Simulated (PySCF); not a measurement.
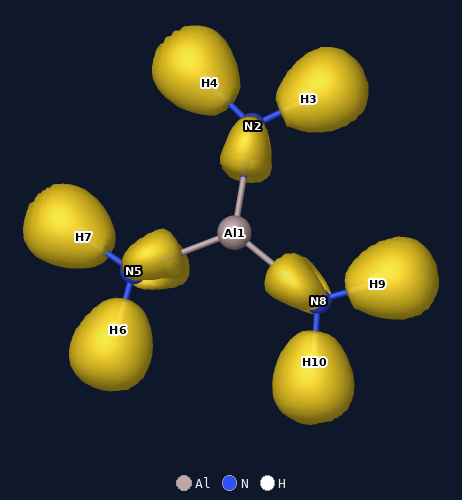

*AlH6N3 (SMILES [NH2][Al]([NH2])[NH2]). Isosurface of the ELF at 0.85 (yellow), seen across its widest extent. Only the valence region is drawn (cores and ρ < 0.01 e/Å³ removed).*

Geometry: PBE0-D3(BJ)/def2-SVP.

The calculation used PBE0/pcSseg-1 Al:pcSseg-2, SCF density, gas phase, non-relativistic in PySCF.

```yaml
atoms:
  - { symbol: Al, position_ang: [0.0111, -0.0068, 0.0020] }
  - { symbol: N, position_ang: [1.7889, -0.0248, -0.0187] }
  - { symbol: H, position_ang: [2.3630, -0.8580, -0.0582] }
  - { symbol: H, position_ang: [2.3828, 0.7949, 0.0010] }
  - { symbol: N, position_ang: [-0.8620, 1.5417, -0.0020] }
  - { symbol: H, position_ang: [-1.8679, 1.6472, 0.0432] }
  - { symbol: H, position_ang: [-0.4287, 2.4550, -0.0618] }
  - { symbol: N, position_ang: [-0.8912, -1.5386, 0.0311] }
  - { symbol: H, position_ang: [-0.4720, -2.4596, 0.0690] }
  - { symbol: H, position_ang: [-1.8992, -1.6278, -0.0012] }
```

**Describe the localisation domains.**

At this value the surface marks out six regions around hydrogen nuclei and three lobes of the valence shell of N pointing towards Al.

Values along some short contacts:
Al–N (1.78 Å): the ELF peaks at about 0.90 in the valence shell of N, 0.7 Å from its nucleus, and is about 0.70 at the midpoint. N–H (1.01 Å): the ELF climbs to about 1 towards the hydrogen, as it does in any bond to H: a covalent bond by its length.

Run time: the PBE0/pcSseg-1 Al:pcSseg-2 NMR shielding run behind this (10 atoms in its input) took 15 s of wall time on one thread of Arm Neoverse N1, with a peak memory of 0.51 GiB. The host was shared with other jobs.
